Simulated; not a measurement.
# TiSi2As4 monolayer in a perpendicular field

Wanted: the out-of-plane response of the TiSi2As4 monolayer. A positive field points along +c.

Program: an electronic-structure code. Level of theory: plane-wave DFT, PBE-D3(BJ), built-in PAW (set soft_1); PAW set soft_1. Results are calculated unless marked as measured.

## 1. Starting point

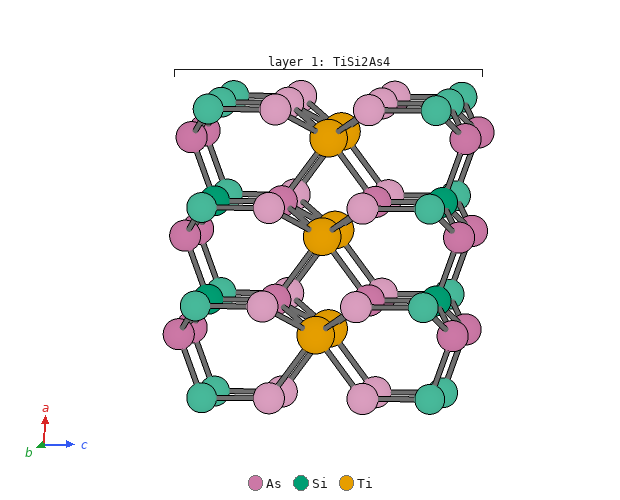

Start, viewed from the side, with the c axis across the page; arsenic pink, silicon teal, titanium orange. 2×1×1 cells are drawn. Some periodic images of atoms are drawn too.

The cell holds 7 atoms: 4 As, 2 Si and 1 Ti. Its edges and angles: a = 3.630 Å, b = 3.630 Å, c = 49.195 Å, α = 90.0°, β = 90.0°, γ = 120.0°. Vacuum lies along c.

## 2. Relaxing the slab

The starting cell is a guess, so the in-plane lattice and the atoms are relaxed first, with the slab cut off from its images along the normal.

File input.yaml:

```yaml
crystal:
  lattice:
    - [3.63, 0.0, 0.0]
    - [-1.815, 3.1436722157, 0.0]
    - [0.0, 0.0, 49.1950835233]
  atoms:
    - { symbol: As, position: [0.0, 0.0, 0.4075610521] }
    - { symbol: Si, position: [0.3333333333, 0.6666666667, 0.4230498179] }
    - { symbol: As, position: [0.3333333333, 0.6666666667, 0.4683795509] }
    - { symbol: Ti, position: [0.0, 0.0, 0.5] }
    - { symbol: As, position: [0.3333333333, 0.6666666667, 0.5316204491] }
    - { symbol: Si, position: [0.3333333333, 0.6666666667, 0.5769501821] }
    - { symbol: As, position: [0.0, 0.0, 0.5924389479] }
  periodic: [true, true, false]
kpoints:
  mp_grid: { grid: [12, 12, 1] }
hamiltonian:
  xc: pbe
  dispersion: d3bj
  pseudopotentials: { kind: paw, paw: { folder: soft_1 } }
scf:
  occupations: { method: fermi_dirac, width: 0.05 }
  convergence: { dr2_threshold: 1.0e-09 }
relax:
  f_tol: 0.004
  max_steps: 90
  cell: {}
output:
  write_potential: true
  write_density: true
  volumetric_format: npy
```

Started as:

```bash
$ dft run input.yaml --threads 4 --pin off --max-ram 6144MiB --backend cpu --events-out ev --progress --plain --runs-dir out
```

Numbers of over 12 decimals in the logs are rounded to 6 here.

Log:

```text
Warning: relax.cell: scf.convergence.dr2_threshold = 1e-9 eV is looser than the 1.91979526068e-10 eV advised for a relaxation that steers and ends on the stress (1e-10 eV for each atom of the cell: 7, times the square of relax.cell.stress_2d_tol = 0.05 N/m over 19.1 Å (the atoms' height at the walk's start and 5 Å past either face), 2.618e-2 GPa, over a crystal's default 0.05). What an SCF threshold leaves in a stress goes as its square root, and in the free energy as the threshold itself, and one threshold admits the most on a small cell: [figures from the program's tests cut] Set scf.convergence.dr2_threshold to 1.91979526068e-10 eV or tighter. [rest of the remark cut]
Engine: dft, aarch64-unknown-linux-gnu
Pseudopotentials: kind: paw
Pseudopotential: As, paw, valence charge 15, recommended cutoff 420 eV (normal), soft_1/As.paw
Pseudopotential: Si, paw, valence charge 4, recommended cutoff 420 eV (normal), soft_1/Si.paw
Pseudopotential: Ti, paw, valence charge 12, recommended cutoff 420 eV (normal), soft_1/Ti.paw
Functional definition: PBE
  parameter kappa = 0.804
  parameter beta = 0.066725
  exchange = pbe_x(kappa = kappa, mu = beta*pi^2/3)
  correlation = pbe_c(beta = beta)
Crystal: 7 atoms, lattice volume = 561.391 Å³
Basis set: ecut = 420 eV, 10833 PW (Γ), exchange–correlation on 50×50×720 points (8 copies of the dense FFT grid, shifted against one another)
Bands: 48, of which v1, the nominal top of the filled ones, is band 40 counted from 1 (39 counted from 0)
Symmetry: 12 space group operations
Space group: P-6m2 (ITA 187), of the structure as read, at distance tolerance 8.2e-5 Å
k-points: 19 of 144 (time reversal used)
Non-local potential: As, projectors of the file, l = 0: 2, l = 1: 2, l = 2: 3, l = 3: 1
Non-local potential: Si, projectors of the file, l = 0: 2, l = 1: 2, l = 2: 1
Non-local potential: Ti, projectors of the file, l = 0: 3, l = 1: 2, l = 2: 3, l = 3: 1
PAW form: soft (Blöchl's): semilocal exchange-correlation on the pseudo side does not see the compensation charge
PAW one-centre angular grid: As, 590 points (default); XC on 64 Gauss nodes
PAW one-centre angular grid: Si, 110 points (default); XC on 64 Gauss nodes
PAW one-centre angular grid: Ti, 590 points (default); XC on 64 Gauss nodes
Initial density: superposition of atomic densities (neutral atoms: chi_scale 0, normalization atom)
Initial wavefunctions: pseudopotential atomic-orbital guess
Functional: x = pbe(κ = 0.804, μ = 0.219515), c = pbe(β = 0.066725)
SCF iter   1: F=—  HF=-23199.352327 eV  |F-HF|=—  |Δ(HF+E_count)|=         —  Δρ=2.19e-2  dr2=5.21e0  ethr=3.10e-3  ⟨swp⟩=11.9  Hψ=4928  notcnv=0  defer=3
preconditioner: auto → LDOS  [metal: Δε(μ)=0.024 eV  Ē_g=7.891 eV  σ=0.050 eV  W_gap=0.12  n_scr=30 (ndim 8)  ℏωp=8.9 eV  f_vac=0.731  D(μ)=1.42/eV (n_scr^D=10)  β→1.0]
SCF iter   2: F=—  HF=-23198.827144 eV  |F-HF|=—  |Δ(HF+E_count)|=   5.25e-1  Δρ=9.91e-3  dr2=2.14e0  ethr=3.10e-3  ⟨swp⟩=4.8  Hψ=2339  notcnv=0  defer=37
SCF iter   3: F=—  HF=-23198.458290 eV  |F-HF|=—  |Δ(HF+E_count)|=   3.69e-1  Δρ=3.44e-3  dr2=2.06e-1  ethr=2.67e-3  ⟨swp⟩=4.2  Hψ=2058  notcnv=0  defer=25
SCF iter   4: F=—  HF=-23198.415503 eV  |F-HF|=—  |Δ(HF+E_count)|=   4.28e-2  Δρ=9.82e-4  dr2=7.46e-2  ethr=2.57e-4  ⟨swp⟩=4.2  Hψ=1854  notcnv=0  defer=23
SCF iter   5: F=—  HF=-23198.405399 eV  |F-HF|=—  |Δ(HF+E_count)|=   1.01e-2  Δρ=3.56e-4  dr2=1.60e-3  ethr=9.33e-5  ⟨swp⟩=3.5  Hψ=1547  notcnv=0  defer=23
SCF iter   6: F=—  HF=-23198.405423 eV  |F-HF|=—  |Δ(HF+E_count)|=   2.33e-5  Δρ=1.84e-4  dr2=7.25e-4  ethr=2.01e-6  ⟨swp⟩=3.9  Hψ=1738  notcnv=0  defer=23
SCF iter   7: F=—  HF=-23198.405306 eV  |F-HF|=—  |Δ(HF+E_count)|=   1.16e-4  Δρ=5.00e-5  dr2=5.01e-5  ethr=9.06e-7  ⟨swp⟩=2.8  Hψ=1365  notcnv=0  defer=23
SCF iter   8: F=—  HF=-23198.405304 eV  |F-HF|=—  |Δ(HF+E_count)|=   2.58e-6  Δρ=1.41e-5  dr2=4.34e-6  ethr=6.26e-8  ⟨swp⟩=2.9  Hψ=1630  notcnv=0  defer=23
SCF iter   9: F=—  HF=-23198.405324 eV  |F-HF|=—  |Δ(HF+E_count)|=   1.99e-5  Δρ=4.92e-6  dr2=4.05e-7  ethr=5.43e-9  ⟨swp⟩=3.0  Hψ=1633  notcnv=0  defer=23
SCF iter  10: F=—  HF=-23198.405324 eV  |F-HF|=—  |Δ(HF+E_count)|=   6.16e-8  Δρ=1.45e-6  dr2=2.36e-8  ethr=5.07e-10  ⟨swp⟩=3.1  Hψ=1635  notcnv=0  defer=23
SCF iter  11: F=—  HF=-23198.405324 eV  |F-HF|=—  |Δ(HF+E_count)|=   4.65e-9  Δρ=3.75e-7  dr2=1.66e-9  ethr=2.95e-11  ⟨swp⟩=3.1  Hψ=1597  notcnv=0  defer=23
SCF iter  12: F=-23198.405324 eV  HF=-23198.405324 eV  |F-HF|=7.28e-11  |Δ(HF+E_count)|=   1.08e-9  Δρ=1.21e-7  dr2=1.09e-10  ethr=1.25e-12  ⟨swp⟩=12.4  Hψ=6918  notcnv=0
SCF 1 converged in 12 iterations: F = -23198.405324 eV  dr2 = 1.09e-10
  greatest PAW one-centre occupation: 0.999 electrons in one spin orbital (limit 2), on the As atom at site 2 (counted from 0), in its partial waves of l = 2
relax step   1: F+E_penalty+E_count = -23198.40532388 eV  Δ(F+E_penalty+E_count) = +0.000e0 eV  max|allowed force component| = 3.221e0 eV/Å  Δτ_max = 0.0000 Å  P = +8.765 N/m  Ω = 561.391 Å³  fix = [c, alpha, beta]  reactions: c +0.000 N/m  (12 SCF iters, accepted)
Crystal: 7 atoms, lattice volume = 560.951 Å³
Basis set: ecut = 420 eV, 10821 PW (Γ), exchange–correlation on 50×50×720 points (8 copies of the dense FFT grid, shifted against one another)
Initial density: handed on by an earlier stage of this run
Initial wavefunctions: those handed on with the density
iter 1 solved again at ethr=4.15e-4 eV; its pass at ethr=3.10e-3 eV (dr2=3.32e-1 eV) is discarded
SCF iter   1: F=—  HF=-23199.688399 eV  |F-HF|=—  |Δ(HF+E_count)|=         —  Δρ=6.58e-3  dr2=3.32e-1  ethr=4.15e-4  ⟨swp⟩=2.8  Hψ=5392  notcnv=0
preconditioner: auto → LDOS  [metal: Δε(μ)=0.039 eV  Ē_g=7.662 eV  σ=0.050 eV  W_gap=0.19  n_scr=30 (ndim 8)  ℏωp=8.9 eV  f_vac=0.728  D(μ)=1.24/eV (n_scr^D=8)  β→1.0]
SCF iter   2: F=—  HF=-23199.709188 eV  |F-HF|=—  |Δ(HF+E_count)|=   2.08e-2  Δρ=4.67e-3  dr2=4.51e-1  ethr=4.15e-4  ⟨swp⟩=5.8  Hψ=2059  notcnv=0
SCF iter   3: F=—  HF=-23199.639850 eV  |F-HF|=—  |Δ(HF+E_count)|=   6.93e-2  Δρ=1.70e-3  dr2=1.04e-1  ethr=4.15e-4  ⟨swp⟩=4.4  Hψ=1860  notcnv=0  defer=33
SCF iter   4: F=—  HF=-23199.622939 eV  |F-HF|=—  |Δ(HF+E_count)|=   1.69e-2  Δρ=5.42e-4  dr2=3.28e-3  ethr=1.29e-4  ⟨swp⟩=3.5  Hψ=1540  notcnv=0  defer=33
SCF iter   5: F=—  HF=-23199.622495 eV  |F-HF|=—  |Δ(HF+E_count)|=   4.44e-4  Δρ=1.41e-4  dr2=1.80e-4  ethr=4.10e-6  ⟨swp⟩=3.1  Hψ=1368  notcnv=0  defer=33
SCF iter   6: F=—  HF=-23199.622521 eV  |F-HF|=—  |Δ(HF+E_count)|=   2.60e-5  Δρ=5.12e-5  dr2=2.53e-5  ethr=2.25e-7  ⟨swp⟩=3.1  Hψ=1512  notcnv=0  defer=33
[...]
SCF iter  10: F=-23199.779695 eV  HF=-23199.779695 eV  |F-HF|=2.01e-9  |Δ(HF+E_count)|=   2.16e-9  Δρ=2.25e-7  dr2=3.80e-10  ethr=1.25e-12  ⟨swp⟩=12.1  Hψ=6977  notcnv=0
SCF 3 converged in 10 iterations: F = -23199.779695 eV  dr2 = 3.80e-10
relax step   3: F+E_penalty+E_count = -23199.77969470 eV  Δ(F+E_penalty+E_count) = -1.572e-1 eV  max|allowed force component| = 2.088e-1 eV/Å  Δτ_max = 0.1983 Å  P = +1.085 N/m  Ω = 559.665 Å³  energy of the carried Pulay correction = +6.500e-5 eV  fix = [c, alpha, beta]  reactions: c +0.000 N/m  (10 SCF iters, accepted)
[...]
relax step   4: F+E_penalty+E_count = -23199.78805547 eV  Δ(F+E_penalty+E_count) = -8.361e-3 eV  max|allowed force component| = 6.764e-2 eV/Å  Δτ_max = 0.0166 Å  P = +0.216 N/m  Ω = 566.023 Å³  energy of the carried Pulay correction = -1.734e-4 eV  fix = [c, alpha, beta]  reactions: c +0.000 N/m  (9 SCF iters, accepted)
[...]
relax step   5: F+E_penalty+E_count = -23199.78853117 eV  Δ(F+E_penalty+E_count) = -4.757e-4 eV  max|allowed force component| = 8.109e-3 eV/Å  Δτ_max = 0.0051 Å  P = -0.007 N/m  Ω = 567.610 Å³  energy of the carried Pulay correction = -2.325e-4 eV  fix = [c, alpha, beta]  reactions: c -0.000 N/m  (8 SCF iters, accepted)
[...]
relax step   6: F+E_penalty+E_count = -23199.78854061 eV  Δ(F+E_penalty+E_count) = -9.441e-6 eV  max|allowed force component| = 4.415e-3 eV/Å  Δτ_max = 0.0012 Å  P = +0.015 N/m  Ω = 567.507 Å³  energy of the carried Pulay correction = -2.287e-4 eV  fix = [c, alpha, beta]  reactions: c +0.000 N/m  (6 SCF iters, accepted)
[...]
relax step   7: F+E_penalty+E_count = -23199.78853988 eV  Δ(F+E_penalty+E_count) = +7.305e-7 eV  max|allowed force component| = 8.659e-5 eV/Å  Δτ_max = 0.0003 Å  P = +0.001 N/m  Ω = 567.568 Å³  energy of the carried Pulay correction = -2.310e-4 eV  fix = [c, alpha, beta]  reactions: c +0.000 N/m  (6 SCF iters, accepted)
Initial wavefunctions: pseudopotential atomic-orbital guess (no wavefunctions were taken with the density)
iter 1 solved again at ethr=1.78e-6 eV; its pass at ethr=3.10e-3 eV (dr2=1.42e-3 eV) is discarded
SCF iter   1: F=—  HF=-23199.788579 eV  |F-HF|=—  |Δ(HF+E_count)|=         —  Δρ=1.51e-5  dr2=8.67e-8  ethr=1.78e-6  ⟨swp⟩=5.1  Hψ=7746  notcnv=0
eigensolver tolerance schedule: the retry pair's looser diagonalisation over-reported the residual by 16426.29 of it (diagonalisation noise at an unbounded share of the residual, at the tolerance the schedule requests for it); recorded, not acted on — ethr = c·dr2/N_el stays at c = 1.0e-1
SCF iter   2: F=—  HF=-23199.788776 eV  |F-HF|=—  |Δ(HF+E_count)|=   1.97e-4  Δρ=3.80e-6  dr2=1.64e-7  ethr=1.08e-10  ⟨swp⟩=5.8  Hψ=3305  notcnv=0
SCF iter   3: F=—  HF=-23199.788776 eV  |F-HF|=—  |Δ(HF+E_count)|=   2.37e-8  Δρ=1.39e-6  dr2=7.59e-8  ethr=1.08e-10  ⟨swp⟩=2.5  Hψ=1638  notcnv=0
SCF iter   4: F=—  HF=-23199.788775 eV  |F-HF|=—  |Δ(HF+E_count)|=   1.19e-7  Δρ=7.70e-7  dr2=2.18e-8  ethr=9.49e-11  ⟨swp⟩=2.8  Hψ=1337  notcnv=0
SCF iter   5: F=—  HF=-23199.788775 eV  |F-HF|=—  |Δ(HF+E_count)|=   8.47e-8  Δρ=3.07e-7  dr2=2.57e-9  ethr=2.73e-11  ⟨swp⟩=3.0  Hψ=1353  notcnv=0
SCF iter   6: F=-23199.788776 eV  HF=-23199.788775 eV  |F-HF|=3.42e-8  |Δ(HF+E_count)|=   1.65e-7  Δρ=1.37e-7  dr2=4.40e-10  ethr=1.25e-12  ⟨swp⟩=12.6  Hψ=7175  notcnv=0
SCF 8 converged in 6 iterations: F = -23199.788776 eV  dr2 = 4.40e-10
relax step   8: F+E_penalty+E_count = -23199.78877553 eV  Δ(F+E_penalty+E_count) = -2.356e-4 eV  max|allowed force component| = 8.930e-5 eV/Å  Δτ_max = 0.0000 Å  P = +0.002 N/m  Ω = 567.568 Å³  fix = [c, alpha, beta]  reactions: c +0.000 N/m  stress off target by 2.15e-3 N/m on what of the cell is left free  SCF on the basis re-selected at this cell (its energy is not comparable with the rows above)  (6 SCF iters)
basis re-selected at this cell: Δ(F+E_penalty+E_count) = -2.356e-4 eV, ΔP = +0.002 N/m vs the last step (what re-selecting the basis moved, of the pressure what is left beyond the Pulay correction that the steps carried, after the strain that the cell walked since its last selection, with what the two solves' SCF thresholds leave and, on support functions, any second-order correction that the steps lacked; it is no m [...]
WARN: The output density's exchange-correlation potential varies sharply where the density is thin. Do not read a vacuum level from v_tot or v_xc, or from such a field of the output density. On a cell that repeats whose density bears no net charge and no dipole along the vacuum's axis use v_es (v_loc + v_h of the components); under efield.dipole_correction with no amplitude use v_es + v_field, which holds any externa [...]
SCF converged after 6 iterations
Free energy (F): -23199.788776 eV
Harris-Foulkes:  -23199.788775 eV  (|F-HF|=3.42e-8)
Internal energy: -23199.778137 eV  (E = F + TS)
E sigma→0 (E₀):  -23199.783456 eV
Entropy (-TS):   -0.010638 eV (-1.520 meV/atom)
Fermi energy:    -5.048808 eV
--- Per-component energies (eV) ---
  E_band       = -2275.960427
  E_kinetic    = 753.365369
  E_local      = -430614.451536  (includes V_loc(G=0)·N_el)
  E_nonlocal   = -1467.094653
  E_hartree    = 215107.146635
  E_xc         = -511.499664
  E_vxc        = -536.971301  (∫ρ·V_xc dr)
  E_paw        = -10118.431197  (= ΣΔE_a)
  E_vpaw       = -625.093052  (= ΣTr[D̂ρ^β])
  E_aug_tail   = -0.000022  (compensation charges beyond the density's cutoff)
  E_ewald      = 203653.593900
  E_disp       = -2.406970  (pairwise vdW)
  E_smearing   = -0.010638  (= −TS)
  E_closure    = -0.000000  (closes the sum)
  Σ components = -23199.788776   (vs F -23199.788776, Δ=0.00e0)
--- Forces (eV/Å), atoms counted from 1 ---
  atom   1  As    -0.00000000    -0.00000000    -0.00008930
  atom   2  Si    -0.00000000     0.00000000     0.00007332
  atom   3  As     0.00000000    -0.00000000    -0.00000419
  atom   4  Ti    -0.00000000    -0.00000000     0.00000000
  atom   5  As     0.00000000    -0.00000000     0.00000419
  atom   6  Si    -0.00000000     0.00000000    -0.00007332
  atom   7  As     0.00000000    -0.00000000     0.00008930
  max |Σ_I F_I| component: 1.22e-16 eV/Å
--- 2D stress c σ (N/m, compression-positive) ---
        0.002146      -0.000000       0.000000
        0.000000       0.002146       0.000000
        0.000000       0.000000       0.000000
  P = ½ c Tr σ = 0.0021 N/m
--- Band table (eV; the first three rows and the last of 19) ---
  k-point 0: bands = [... 36 lower, -5.6355, -5.6355, -4.9853, -4.9853, -4.3378, -2.7234, -2.6750, -2.2957, ... 4 higher]
  k-point 1: bands = [... 36 lower, -5.9214, -5.7753, -5.1435, -5.0913, -4.3062, -2.6101, -2.5270, -2.1441, ... 4 higher]
  k-point 2: bands = [... 36 lower, -6.0185, -5.8848, -5.5985, -5.3517, -4.4080, -2.9437, -2.9278, -2.1985, ... 4 higher]
  k-point 18: bands = [... 36 lower, -7.5452, -7.5386, -6.4457, -5.7612, -4.1559, -3.5137, -3.4505, -3.1166, ... 4 higher]
  the weakly bound empty levels are not read free of the cell's end (no_gap_told)
--- Relaxed structure (7 steps of the walk, 7 accepted, 1 SCFs on fresh bases) ---
  F+E_penalty+E_count = -23199.78877553 eV   max|allowed force component| = 8.930e-5 eV/Å   (the final SCF, on the basis selected at the relaxed cell)
  cell:  # Å, volume = 567.5684 Å³
    - [3.649916, 0, 0.0]
    - [-1.824958, 3.160920, 0.0]
    - [0.0, 0.0, 49.1950835233]
  atoms:
    - { symbol: As, position: [1.0573552618554996e-17, -5.1357255561990634e-17, 0.399924] }
    - { symbol: Si, position: [0.333333, 0.666667, 0.422286] }
    - { symbol: As, position: [0.333333, 0.666667, 0.469847] }
    - { symbol: Ti, position: [1.0573552618555015e-17, -5.135725556199062e-17, 0.500000] }
    - { symbol: As, position: [0.333333, 0.666667, 0.530153] }
    - { symbol: Si, position: [0.333333, 0.666667, 0.577714] }
    - { symbol: As, position: [1.0573552618555002e-17, -5.1357255561990634e-17, 0.600076] }
```

Elapsed: 2 min, on 4 threads of Arm Neoverse V1, shared host; peak memory 1.2 GiB.

Relaxation path:

```csv
step,energy less that of the first step (eV),largest force component (eV/Å),volume (Å³)
1,0.0000,3.2210,561.39
2,-1.2172,0.9946,560.95
3,-1.3744,0.2088,559.67
4,-1.3827,0.0676,566.02
5,-1.3832,0.0081,567.61
6,-1.3832,0.0044,567.51
7,-1.3832,0.0001,567.57
8*,-1.3835,0.0001,567.57
```

Relaxation steps marked * repeat the geometry before them on a plane-wave basis chosen anew for their cell, so energy and pressure can jump there.

Forces are held to the 12 operations that the run works with; a distortion that breaks them can't arise in this run.

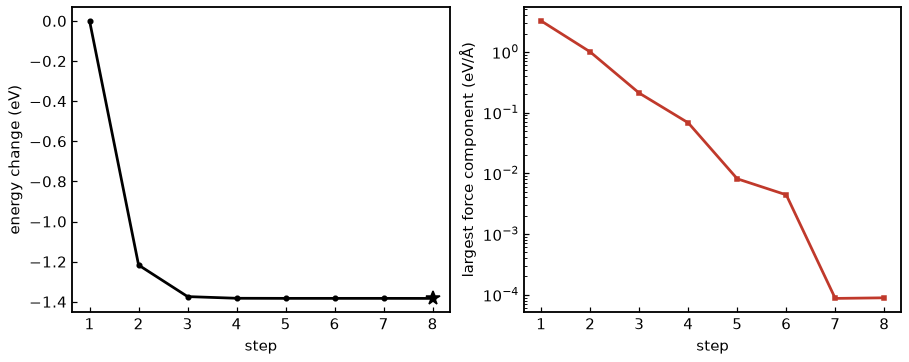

Energy and largest force along the relaxation. Stars mark steps on a basis chosen anew.

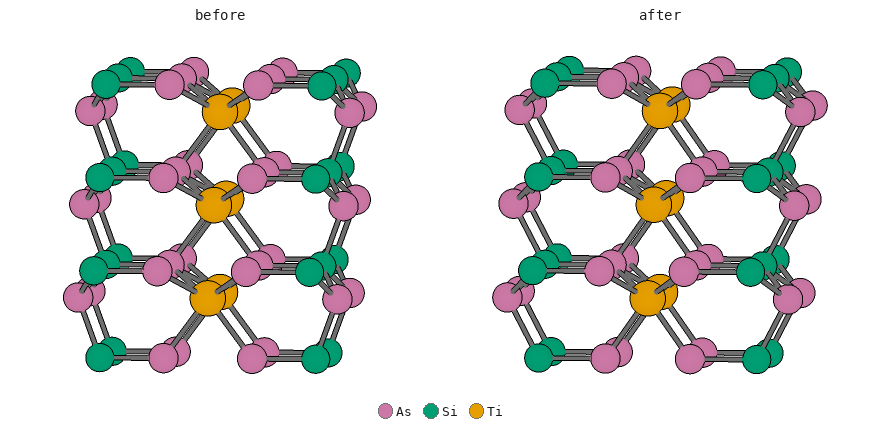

The structure before and after the relaxation, drawn at the same scale.

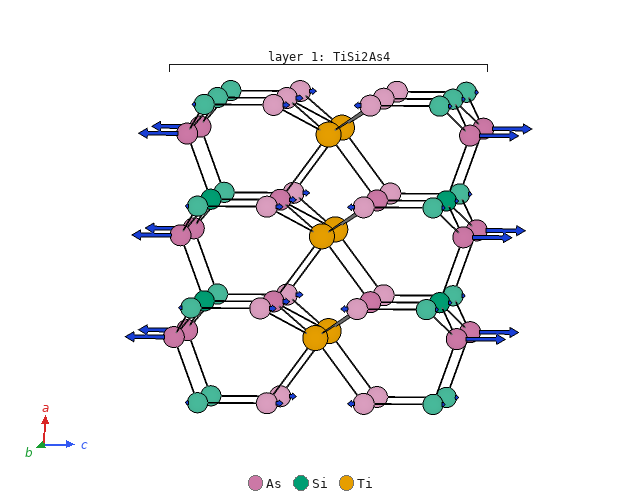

Displacements in the relaxation, exaggerated, measured against the changing cell; the longest in the cell stands for 0.38 Å. 2×1×1 cells are drawn. Some periodic images of atoms are drawn too.

```csv
cell as run,before,after,change
a (Å),3.630,3.650,+0.5 %
b (Å),3.630,3.650,+0.5 %
```

The atoms that moved most (Å, along periodic axes as changes of fractional coordinates times the final cell, across vacuum about the mean position):

```csv
atom,dx,dy,dz,length
As1,0.000,0.000,-0.376,0.376
As7,0.000,0.000,0.376,0.376
As5,0.000,0.000,-0.072,0.072
As3,0.000,0.000,0.072,0.072
Si6,0.000,0.000,0.038,0.038
Si2,0.000,0.000,-0.038,0.038
```

Numbers from this step:

| Item | Value |
| --- | --- |
| energy at zero smearing | -23199.7835 eV |

The lattice constant a goes from 3.630 to 3.650 Å.

(Part 1 of 2 ends here.)

[Logs are printed without paths, hosts, clocks, repeated set-up lines and the standing remarks that a program may print on its own settings, such as how far it seeks lower states.]

[Hosts, paths, dates, database ids (printed as entryN), source tags and the programs' standing remarks are cut or masked in the printed files.]

[Maps of the electrostatic potential energy from the program leave out the sawtooth potential of an applied field or a dipole correction, so their vacuum need not be flat; planar profiles and work functions include it.]
